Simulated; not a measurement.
## InCl3 monolayer in a perpendicular field

Aim: how the InCl3 monolayer screens a field along its normal, and what the field does to its bands. A positive field points along +c.

Program: an electronic-structure code. Level of theory: plane-wave DFT, PBE-D4, built-in PAW, in the first sound run; inputs show where later runs differ. Results are calculated unless marked as measured.

### Step 1. Set-up

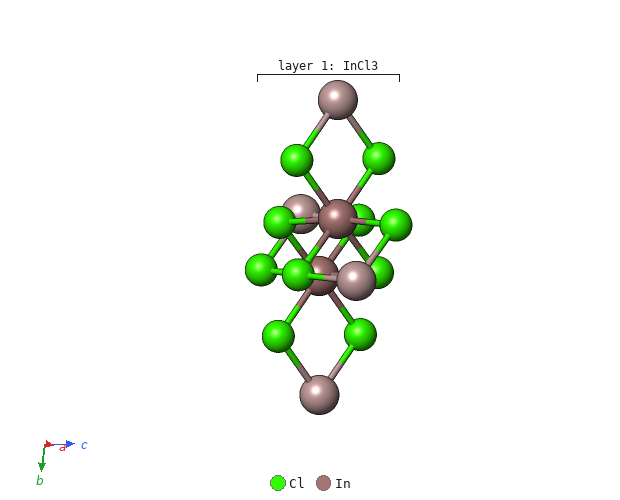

The cell as given, from the side, with the c axis across the page (chlorine green, indium brown). Some periodic images of atoms are drawn too.

The cell holds 8 atoms: 6 Cl and 2 In. Cell: a = 6.052 Å, b = 6.052 Å, c = 36.559 Å, α = 90.0°, β = 90.0°, γ = 120.0°. Vacuum lies along c.

### Step 2. Relaxing the slab

The starting cell is a guess, so the in-plane lattice and the atoms are relaxed first, with the slab cut off from its images along the normal.

input.yaml reads:

```yaml
crystal:
  lattice:
    - [6.0515, 0.0, 0.0]
    - [-3.02575, 5.240752731, 0.0]
    - [0.0, 0.0, 36.5594840013]
  atoms:
    - { symbol: Cl, position: [0.64, 0.0, 0.4622603535] }
    - { symbol: Cl, position: [0.0, 0.64, 0.4622603535] }
    - { symbol: Cl, position: [0.36, 0.36, 0.4622603535] }
    - { symbol: In, position: [0.3333333333, 0.6666666667, 0.5] }
    - { symbol: In, position: [0.6666666667, 0.3333333333, 0.5] }
    - { symbol: Cl, position: [0.36, 0.0, 0.5377396465] }
    - { symbol: Cl, position: [0.0, 0.36, 0.5377396465] }
    - { symbol: Cl, position: [0.64, 0.64, 0.5377396465] }
  periodic: [true, true, false]
kpoints:
  mp_grid: { grid: [6, 6, 1] }
hamiltonian:
  xc: pbe
  dispersion: d4
scf:
  occupations: { method: fermi_dirac, width: 0.05 }
  convergence: { dr2_threshold: 1.0e-09 }
relax:
  f_tol: 0.004
  max_steps: 90
  cell: {}
output:
  write_potential: true
  write_density: true
  volumetric_format: npy
```

Command:

```
> dft run input.yaml --threads 4 --pin off --max-ram 6144MiB --backend cpu --events-out ev --progress --plain --runs-dir out
```

Numbers of over 12 decimals in the logs are rounded to 6 here.

Output:

```text
Warning: relax.cell: scf.convergence.dr2_threshold = 1e-9 eV is looser than the 4.91387113866e-10 eV advised for a relaxation that steers and ends on the stress (1e-10 eV for each atom of the cell: 8, times the square of relax.cell.stress_2d_tol = 0.05 N/m over 12.8 Å (the atoms' height at the walk's start and 5 Å past either face), 3.919e-2 GPa, over a crystal's default 0.05). What an SCF threshold leaves in a stress goes as its square root, and in the free energy as the threshold itself, and one threshold admits the most on a small cell: [figures from the program's tests cut] Set scf.convergence.dr2_threshold to 4.91387113866e-10 eV or tighter. [rest of the remark cut]
Engine: dft, x86_64-unknown-linux-gnu
Pseudopotentials: kind: paw
Pseudopotential: Cl, paw, valence charge 7, recommended cutoff 420 eV (normal), Cl.paw
Pseudopotential: In, paw, valence charge 13, recommended cutoff 420 eV (normal), In.paw
Functional definition: PBE
  parameter kappa = 0.804
  parameter beta = 0.066725
  exchange = pbe_x(kappa = kappa, mu = beta*pi^2/3)
  correlation = pbe_c(beta = beta)
Crystal: 8 atoms, lattice volume = 1159.463 Å³
Basis set: ecut = 420 eV, 22605 PW (Γ), exchange–correlation on 90×90×500 points (8 copies of the dense FFT grid, shifted against one another)
Bands: 42, of which v1, the nominal top of the filled ones, is band 34 counted from 1 (33 counted from 0)
Symmetry: 12 space group operations
Space group: P-31m (ITA 162), of the structure as read, at distance tolerance 1.1e-4 Å
k-points: 7 of 36
Non-local potential: Cl, projectors of the file, l = 0: 2, l = 1: 2, l = 2: 2
Non-local potential: In, projectors of the file, l = 0: 2, l = 1: 2, l = 2: 2, l = 3: 2
PAW form: soft (Blöchl's): semilocal exchange-correlation on the pseudo side does not see the compensation charge
PAW one-centre angular grid: Cl, 110 points (default); XC on 64 Gauss nodes
PAW one-centre angular grid: In, 590 points (default); XC on 64 Gauss nodes
Initial density: superposition of atomic densities (neutral atoms: chi_scale 0, normalization atom), corrected by the library's trained network
Initial wavefunctions: pseudopotential atomic-orbital guess
Functional: x = pbe(κ = 0.804, μ = 0.219515), c = pbe(β = 0.066725)
SCF iter   1: F=—  HF=-17681.201922 eV  |F-HF|=—  |Δ(HF+E_count)|=         —  Δρ=4.15e-4  dr2=2.70e-3  ethr=1.77e-3  ⟨swp⟩=14.4  Hψ=2166  notcnv=0  defer=7
preconditioner: auto → Resta (q_TF=auto, 1.701 Å⁻¹)  ε∞=1.4  [insulator: Δε(μ)=5.213 eV  Ē_g=14.507 eV  σ=0.050 eV  W_gap=1.00  n_scr=108 (ndim 8)  ℏωp=9.0 eV  f_vac=0.818  D(μ)=0.00/eV (n_scr^D=0)  ε∞_Penn≈1.4  vacuum switching on, ρ_ref=1.5e-2 e/Å³]
SCF iter   2: F=—  HF=-17681.198787 eV  |F-HF|=—  |Δ(HF+E_count)|=   3.14e-3  Δρ=2.32e-4  dr2=5.84e-4  ethr=3.98e-6  ⟨swp⟩=3.6  Hψ=792  notcnv=0  defer=16
SCF iter   3: F=—  HF=-17681.198800 eV  |F-HF|=—  |Δ(HF+E_count)|=   1.27e-5  Δρ=8.86e-5  dr2=8.31e-5  ethr=8.59e-7  ⟨swp⟩=3.0  Hψ=667  notcnv=0  defer=16
SCF iter   4: F=—  HF=-17681.198994 eV  |F-HF|=—  |Δ(HF+E_count)|=   1.94e-4  Δρ=1.51e-5  dr2=3.40e-6  ethr=1.22e-7  ⟨swp⟩=2.9  Hψ=498  notcnv=0  defer=16
SCF iter   5: F=—  HF=-17681.198992 eV  |F-HF|=—  |Δ(HF+E_count)|=   1.25e-6  Δρ=4.36e-6  dr2=1.57e-7  ethr=5.00e-9  ⟨swp⟩=3.1  Hψ=684  notcnv=0  defer=16
SCF iter   6: F=—  HF=-17681.198993 eV  |F-HF|=—  |Δ(HF+E_count)|=   9.39e-7  Δρ=1.13e-6  dr2=2.08e-8  ethr=2.31e-10  ⟨swp⟩=3.1  Hψ=647  notcnv=0  defer=16
SCF iter   7: F=-17681.198993 eV  HF=-17681.198993 eV  |F-HF|=4.56e-9  |Δ(HF+E_count)|=   1.64e-8  Δρ=2.41e-7  dr2=9.43e-10  ethr=1.47e-12  ⟨swp⟩=9.3  Hψ=2612  notcnv=0
SCF 1 converged in 7 iterations: F = -17681.198993 eV  dr2 = 9.43e-10
  greatest PAW one-centre occupation: 0.988 electrons in one spin orbital (limit 2), on the In atom at site 4 (counted from 0), in its partial waves of l = 2
relax step   1: F+E_penalty+E_count = -17681.19899342 eV  Δ(F+E_penalty+E_count) = +0.000e0 eV  max|allowed force component| = 1.955e0 eV/Å  Δτ_max = 0.0000 Å  P = +9.164 N/m  Ω = 1159.463 Å³  fix = [c, alpha, beta]  reactions: c +0.000 N/m  (7 SCF iters, accepted)
Crystal: 8 atoms, lattice volume = 1227.798 Å³
Basis set: ecut = 420 eV, 24075 PW (Γ), exchange–correlation on 90×90×500 points (8 copies of the dense FFT grid, shifted against one another)
Initial density: handed on by an earlier stage of this run
Initial wavefunctions: those handed on with the density
iter 1 solved again at ethr=5.63e-4 eV; its pass at ethr=3.10e-3 eV (dr2=3.83e-1 eV) is discarded
SCF iter   1: F=—  HF=-17682.824461 eV  |F-HF|=—  |Δ(HF+E_count)|=         —  Δρ=4.11e-3  dr2=3.83e-1  ethr=5.63e-4  ⟨swp⟩=2.6  Hψ=2019  notcnv=0
preconditioner: auto → Resta (q_TF=auto, 1.684 Å⁻¹)  ε∞=1.4  [insulator: Δε(μ)=3.922 eV  Ē_g=13.587 eV  σ=0.050 eV  W_gap=1.00  n_scr=108 (ndim 8)  ℏωp=8.7 eV  f_vac=0.813  D(μ)=0.00/eV (n_scr^D=0)  ε∞_Penn≈1.4  vacuum switching on, ρ_ref=1.3e-2 e/Å³]
SCF iter   2: F=—  HF=-17682.730771 eV  |F-HF|=—  |Δ(HF+E_count)|=   9.37e-2  Δρ=1.73e-3  dr2=4.05e-2  ethr=5.63e-4  ⟨swp⟩=4.7  Hψ=692  notcnv=0  defer=4
SCF iter   3: F=—  HF=-17682.722635 eV  |F-HF|=—  |Δ(HF+E_count)|=   8.14e-3  Δρ=8.44e-4  dr2=5.09e-3  ethr=5.96e-5  ⟨swp⟩=2.7  Hψ=632  notcnv=0  defer=11
SCF iter   4: F=—  HF=-17682.723239 eV  |F-HF|=—  |Δ(HF+E_count)|=   6.04e-4  Δρ=2.61e-4  dr2=5.47e-4  ethr=7.49e-6  ⟨swp⟩=2.0  Hψ=461  notcnv=0  defer=11
SCF iter   5: F=—  HF=-17682.723390 eV  |F-HF|=—  |Δ(HF+E_count)|=   1.51e-4  Δρ=4.90e-5  dr2=1.58e-5  ethr=8.04e-7  ⟨swp⟩=2.4  Hψ=540  notcnv=0  defer=11
SCF iter   6: F=—  HF=-17682.723375 eV  |F-HF|=—  |Δ(HF+E_count)|=   1.49e-5  Δρ=6.37e-6  dr2=5.68e-7  ethr=2.33e-8  ⟨swp⟩=2.9  Hψ=607  notcnv=0  defer=11
SCF iter   7: F=—  HF=-17682.723351 eV  |F-HF|=—  |Δ(HF+E_count)|=   2.36e-5  Δρ=1.41e-6  dr2=1.85e-8  ethr=8.35e-10  ⟨swp⟩=3.0  Hψ=611  notcnv=0  defer=11
SCF iter   8: F=—  HF=-17682.723351 eV  |F-HF|=—  |Δ(HF+E_count)|=   2.50e-8  Δρ=4.10e-7  dr2=2.62e-9  ethr=2.72e-11  ⟨swp⟩=2.7  Hψ=572  notcnv=0  defer=11
SCF iter   9: F=-17682.723351 eV  HF=-17682.723351 eV  |F-HF|=1.96e-10  |Δ(HF+E_count)|=  2.62e-10  Δρ=9.32e-8  dr2=8.37e-11  ethr=1.47e-12  ⟨swp⟩=10.4  Hψ=2256  notcnv=0
SCF 2 converged in 9 iterations: F = -17682.723351 eV  dr2 = 8.37e-11
  greatest PAW one-centre occupation: 0.987 electrons in one spin orbital (limit 2), on the In atom at site 4 (counted from 0), in its partial waves of l = 2
[...]
SCF iter   4: F=—  HF=-17682.816754 eV  |F-HF|=—  |Δ(HF+E_count)|=   7.19e-5  Δρ=5.10e-5  dr2=2.12e-5  ethr=1.08e-6  ⟨swp⟩=3.1  Hψ=641  notcnv=0
SCF iter   5: F=—  HF=-17682.816761 eV  |F-HF|=—  |Δ(HF+E_count)|=   7.05e-6  Δρ=1.18e-5  dr2=1.11e-6  ethr=3.11e-8  ⟨swp⟩=3.0  Hψ=648  notcnv=0
SCF iter   6: F=—  HF=-17682.816742 eV  |F-HF|=—  |Δ(HF+E_count)|=   1.85e-5  Δρ=1.58e-6  dr2=2.63e-8  ethr=1.64e-9  ⟨swp⟩=2.4  Hψ=545  notcnv=0
SCF iter   7: F=—  HF=-17682.816742 eV  |F-HF|=—  |Δ(HF+E_count)|=   5.64e-9  Δρ=5.20e-7  dr2=2.06e-9  ethr=3.87e-11  ⟨swp⟩=3.1  Hψ=657  notcnv=0
SCF iter   8: F=-17682.816742 eV  HF=-17682.816742 eV  |F-HF|=1.46e-10  |Δ(HF+E_count)|=   2.59e-9  Δρ=8.92e-8  dr2=1.31e-10  ethr=1.47e-12  ⟨swp⟩=9.4  Hψ=2109  notcnv=0
SCF 3 converged in 8 iterations: F = -17682.816742 eV  dr2 = 1.31e-10
relax step   3: F+E_penalty+E_count = -17682.81674244 eV  Δ(F+E_penalty+E_count) = -9.339e-2 eV  max|allowed force component| = 6.729e-2 eV/Å  Δτ_max = 0.0578 Å  P = +0.298 N/m  Ω = 1283.144 Å³  energy of the carried Pulay correction = -4.358e-3 eV  fix = [c, alpha, beta]  reactions: c +0.000 N/m  (8 SCF iters, accepted)
[...]
relax step   4: F+E_penalty+E_count = -17682.83542744 eV  Δ(F+E_penalty+E_count) = -1.869e-2 eV  max|allowed force component| = 2.978e-2 eV/Å  Δτ_max = 0.0504 Å  P = +0.142 N/m  Ω = 1314.734 Å³  energy of the carried Pulay correction = -5.401e-3 eV  fix = [c, alpha, beta]  reactions: c +0.000 N/m  (8 SCF iters, accepted)
[...]
relax step   5: F+E_penalty+E_count = -17682.83599014 eV  Δ(F+E_penalty+E_count) = -5.627e-4 eV  max|allowed force component| = 4.332e-3 eV/Å  Δτ_max = 0.0040 Å  P = -0.014 N/m  Ω = 1320.580 Å³  energy of the carried Pulay correction = -5.592e-3 eV  fix = [c, alpha, beta]  reactions: c -0.000 N/m  (6 SCF iters, accepted)
[...]
relax step   6: F+E_penalty+E_count = -17682.83600190 eV  Δ(F+E_penalty+E_count) = -1.176e-5 eV  max|allowed force component| = 7.904e-5 eV/Å  Δτ_max = 0.0012 Å  P = +0.001 N/m  Ω = 1320.704 Å³  energy of the carried Pulay correction = -5.596e-3 eV  fix = [c, alpha, beta]  reactions: c +0.000 N/m  (5 SCF iters, accepted)
Initial wavefunctions: pseudopotential atomic-orbital guess (no wavefunctions were taken with the density)
iter 1 solved again at ethr=2.38e-7 eV; its pass at ethr=3.10e-3 eV (dr2=1.62e-4 eV) is discarded
SCF iter   1: F=—  HF=-17682.840293 eV  |F-HF|=—  |Δ(HF+E_count)|=         —  Δρ=6.22e-5  dr2=8.09e-6  ethr=2.38e-7  ⟨swp⟩=5.0  Hψ=3072  notcnv=0
preconditioner: auto → Resta (q_TF=auto, 1.664 Å⁻¹)  ε∞=1.4  [insulator: Δε(μ)=3.867 eV  Ē_g=13.665 eV  σ=0.050 eV  W_gap=1.00  n_scr=108 (ndim 8)  ℏωp=8.4 eV  f_vac=0.817  D(μ)=0.00/eV (n_scr^D=0)  ε∞_Penn≈1.4  vacuum switching on, ρ_ref=1.4e-2 e/Å³]
SCF iter   2: F=—  HF=-17682.840624 eV  |F-HF|=—  |Δ(HF+E_count)|=   3.30e-4  Δρ=2.89e-5  dr2=1.64e-6  ethr=1.19e-8  ⟨swp⟩=2.0  Hψ=519  notcnv=0
SCF iter   3: F=—  HF=-17682.840553 eV  |F-HF|=—  |Δ(HF+E_count)|=   7.09e-5  Δρ=6.63e-6  dr2=1.74e-7  ethr=2.41e-9  ⟨swp⟩=3.0  Hψ=635  notcnv=0
SCF iter   4: F=—  HF=-17682.840569 eV  |F-HF|=—  |Δ(HF+E_count)|=   1.59e-5  Δρ=1.51e-6  dr2=3.65e-8  ethr=2.56e-10  ⟨swp⟩=2.3  Hψ=567  notcnv=0
SCF iter   5: F=-17682.840569 eV  HF=-17682.840569 eV  |F-HF|=1.84e-8  |Δ(HF+E_count)|=   7.84e-7  Δρ=3.41e-7  dr2=7.58e-10  ethr=1.47e-12  ⟨swp⟩=29.6  Hψ=3060  notcnv=0
SCF 7 converged in 5 iterations: F = -17682.840569 eV  dr2 = 7.58e-10
relax step   7: F+E_penalty+E_count = -17682.84056940 eV  Δ(F+E_penalty+E_count) = -4.568e-3 eV  max|allowed force component| = 7.409e-4 eV/Å  Δτ_max = 0.0000 Å  P = -0.001 N/m  Ω = 1320.704 Å³  fix = [c, alpha, beta]  reactions: c -0.000 N/m  stress off target by 1.46e-3 N/m on what of the cell is left free  SCF on the basis re-selected at this cell (its energy is not comparable with the rows above)  (5 SCF iters)
basis re-selected at this cell: Δ(F+E_penalty+E_count) = -4.568e-3 eV, ΔP = -0.002 N/m vs the last step (what re-selecting the basis moved, of the pressure what is left beyond the Pulay correction that the steps carried, after the strain that the cell walked since its last selection, with what the two solves' SCF thresholds leave and, on support functions, any second-order correction that the steps lacked; it is no m [...]
WARN: The output density's exchange-correlation potential varies sharply where the density is thin. Do not read a vacuum level from v_tot or v_xc, or from such a field of the output density. On a cell that repeats whose density bears no net charge and no dipole along the vacuum's axis use v_es (v_loc + v_h of the components); under efield.dipole_correction with no amplitude use v_es + v_field, which holds any externa [...]
SCF converged after 5 iterations
Free energy (F): -17682.840569 eV
Harris-Foulkes:  -17682.840569 eV  (|F-HF|=1.84e-8)
Internal energy: -17682.840569 eV  (E = F + TS)
E sigma→0 (E₀):  -17682.840569 eV
Fermi energy:    -6.152324 eV
--- Per-component energies (eV) ---
  E_band       = -1010.158927
  E_kinetic    = 1451.237219
  E_local      = -93595.158807  (includes V_loc(G=0)·N_el)
  E_nonlocal   = 911.492378
  E_hartree    = 45874.088414
  E_xc         = -1067.839445
  E_vxc        = -924.049958  (∫ρ·V_xc dr)
  E_paw        = -12274.752827  (= ΣΔE_a)
  E_vpaw       = -601.859841  (= ΣTr[D̂ρ^β])
  E_aug_tail   = 0.000595  (compensation charges beyond the density's cutoff)
  E_ewald      = 41019.370513
  E_disp       = -1.278609  (pairwise vdW)
  E_smearing   = -0.000000  (= −TS)
  E_closure    = -0.000000  (closes the sum)
  Σ components = -17682.840569   (vs F -17682.840569, Δ=0.00e0)
--- Forces (eV/Å), atoms counted from 1 ---
  atom   1  Cl    -0.00037684    -0.00000000     0.00074089
  atom   2  Cl     0.00018842    -0.00032635     0.00074089
  atom   3  Cl     0.00018842     0.00032635     0.00074089
  atom   4  In     0.00000000    -0.00000000    -0.00000000
  atom   5  In    -0.00000000     0.00000000     0.00000000
  atom   6  Cl     0.00037684     0.00000000    -0.00074089
  atom   7  Cl    -0.00018842     0.00032635    -0.00074089
  atom   8  Cl    -0.00018842    -0.00032635    -0.00074089
  max |Σ_I F_I| component: 1.04e-17 eV/Å
--- 2D stress c σ (N/m, compression-positive) ---
       -0.001460       0.000000      -0.000000
       -0.000000      -0.001460       0.000000
       -0.000000       0.000000      -0.000000
  P = ½ c Tr σ = -0.0015 N/m
--- Band table (eV; the first three rows and the last of 7) ---
  k-point 0: bands = [... 30 lower, -8.2814, -8.2814, -8.1758, -8.1758, -4.3004, -3.8446, -1.5611 (-1.5611°), -0.3669 (-0.3673°), ... 4 higher]
  k-point 1: bands = [... 30 lower, -8.4586, -8.3625, -8.2076, -8.1832, -4.1558, -3.8597, -1.3031 (-1.3031°), -0.5157 (-0.5158°), ... 4 higher]
  k-point 2: bands = [... 30 lower, -8.3867, -8.2844, -8.2731, -8.2698, -3.9881, -3.8662, -0.8583 (-0.8583°), -0.6017 (-0.6017°), ... 4 higher]
  k-point 6: bands = [... 30 lower, -8.4950, -8.2750, -8.1758, -8.1758, -3.9470, -3.9470, -0.9853, -0.9853, ... 4 higher]
  ° read free of the cell's end (the report's vacuum.weakly_bound_levels)
--- Relaxed structure (6 steps of the walk, 6 accepted, 1 SCFs on fresh bases) ---
  F+E_penalty+E_count = -17682.84056940 eV   max|allowed force component| = 7.409e-4 eV/Å   (the final SCF, on the basis selected at the relaxed cell)
  cell:  # Å, volume = 1320.7040 Å³
    - [6.458585, 0.0, 0]
    - [-3.229293, 5.593299, 0]
    - [0, 0, 36.5594840013]
  atoms:
    - { symbol: Cl, position: [0.647122, -1.1998987403504418e-18, 0.460151] }
    - { symbol: Cl, position: [0, 0.647122, 0.460151] }
    - { symbol: Cl, position: [0.352878, 0.352878, 0.460151] }
    - { symbol: In, position: [0.333333, 0.666667, 0.5] }
    - { symbol: In, position: [0.666667, 0.333333, 0.5] }
    - { symbol: Cl, position: [0.352878, -1.19989874035043e-18, 0.539849] }
    - { symbol: Cl, position: [-5.551115123125783e-17, 0.352878, 0.539849] }
    - { symbol: Cl, position: [0.647122, 0.647122, 0.539849] }
```

Elapsed: 24 s, on 4 threads of Intel Xeon 6975P-C (Granite Rapids), shared host; peak memory 2.2 GiB; 93 s of CPU time.

Step by step:

```
step  energy less that of the first step (eV)  largest force component (eV/Å)  volume (Å³)
   1                                   0.0000                          1.9553      1159.46
   2                                  -1.5244                          0.1884      1227.80
   3                                  -1.6177                          0.0673      1283.14
   4                                  -1.6364                          0.0298      1314.73
   5                                  -1.6370                          0.0043      1320.58
   6                                  -1.6370                          0.0001      1320.70
  7*                                  -1.6416                          0.0007      1320.70
```

Relaxation steps marked * repeat the geometry before them on a plane-wave basis chosen anew for their cell, so energy and pressure can jump there.

The run keeps the 12 symmetry operations that it works with, so distortions that break them were not tested.

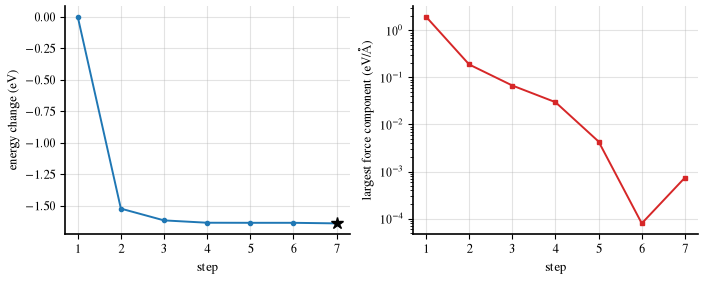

Energy and largest force along the relaxation. Stars mark steps on a basis chosen anew.

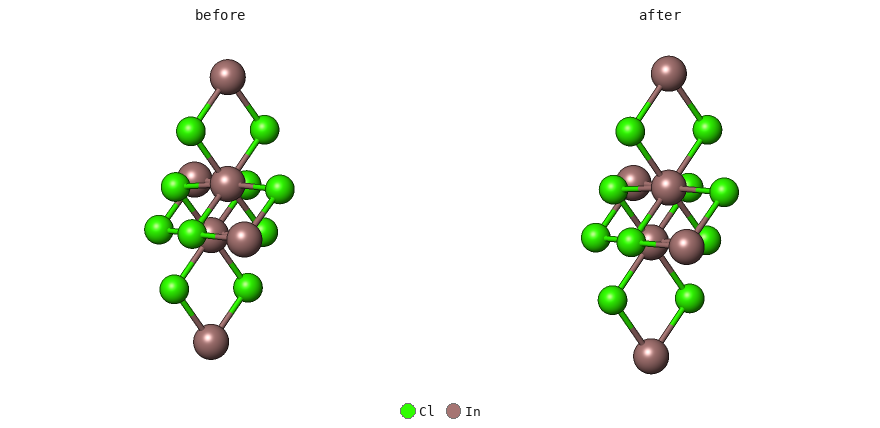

Before and after, at one scale.

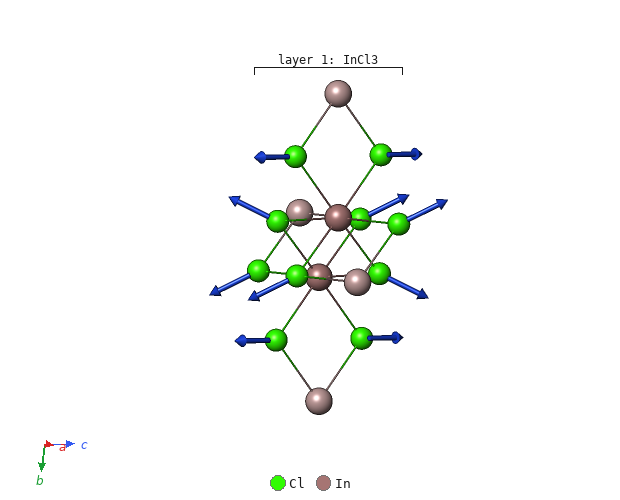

Displacements in the relaxation, exaggerated, measured against the changing cell; the longest in the cell stands for 0.09 Å. Some periodic images of atoms are drawn too.

```csv
cell as run,before,after,change
a (Å),6.052,6.459,+6.7 %
b (Å),6.052,6.459,+6.7 %
```

The atoms that moved most (Å, along periodic axes as changes of fractional coordinates times the final cell, across vacuum about the mean position):

```csv
atom,dx,dy,dz,length
Cl3,-0.023,-0.040,-0.077,0.090
Cl1,0.046,0.000,-0.077,0.090
Cl2,-0.023,0.040,-0.077,0.090
Cl7,0.023,-0.040,0.077,0.090
Cl6,-0.046,0.000,0.077,0.090
Cl8,0.023,0.040,0.077,0.090
```

Numbers from this step:

| Quantity | Value |
| --- | --- |
| gap on the k-mesh | 3.867 eV |

The lattice constant a goes from 6.052 to 6.459 Å.

(Continued in part 2 of 4.)

[Logs are printed without paths, hosts, clocks, repeated set-up lines and the standing remarks that a program may print on its own settings, such as how far it seeks lower states.]

[Hosts, paths, dates, database ids (printed as entryN), source tags and the programs' standing remarks are cut or masked in the printed files.]

[Maps of the electrostatic potential energy from the program leave out the sawtooth potential of an applied field or a dipole correction, so their vacuum need not be flat; planar profiles and work functions include it.]
